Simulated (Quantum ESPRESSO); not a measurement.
# Zone-centre vibrations of AlGaAs₂

AlGaAs₂ in the tetragonal space group P4̄m2; a = 3.982 Å and c = 5.608 Å. Zone-centre modes computed with LDA in Quantum ESPRESSO (a plane-wave cutoff of 680 eV and 8 × 8 × 4 k-points), at the computed lattice constants. Each line is drawn with a width of 10 cm⁻¹, chosen for the plot; the lines are those of transverse modes, and the longitudinal ones of polar modes lie higher.

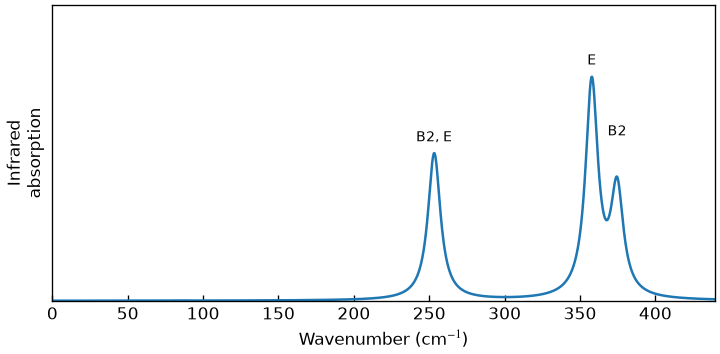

Of the 12 modes at the zone centre three are acoustic. The other 9 lie at six frequencies. The strongest infrared line is the E one at 357.8 cm⁻¹.

| frequency (cm⁻¹) | modes | symmetry | infrared (strongest = 100) |
| --- | --- | --- | --- |
| 83.2 | 2 | E | 0.1 |
| 216.9 | 1 | A1 | 0 |
| 252.8 | 1 | B2 | 26 |
| 253.6 | 2 | E | 43 |
| 357.8 | 2 | E | 100 |
| 374.6 | 1 | B2 | 49 |

The structure was drawn up for calculations; no measured crystal of this kind stands behind it.

Measured cost of this study's runs, whether or not they are used above (LDA, AlGaAs2, 4 atoms, k-mesh 8×8×4, cutoff 50 Ry), on shared hosts:

| program | run | hardware | wall time |
| --- | --- | --- | --- |
| Quantum ESPRESSO's pw.x | SCF | 4 MPI ranks of Intel Xeon at 2.70GHz | 27 s |
| Quantum ESPRESSO's ph.x | phonons by linear response | 4 MPI ranks of Intel Xeon at 2.70GHz | 17 min |
| Quantum ESPRESSO's dynmat.x | zone-centre modes, IR and Raman | 1 thread of Intel Xeon at 2.70GHz | 0.72 s |

Each time is that of one step. Some steps read the files of earlier runs, which need not all be listed here.

[This study's Quantum ESPRESSO runs used version 7.5.]
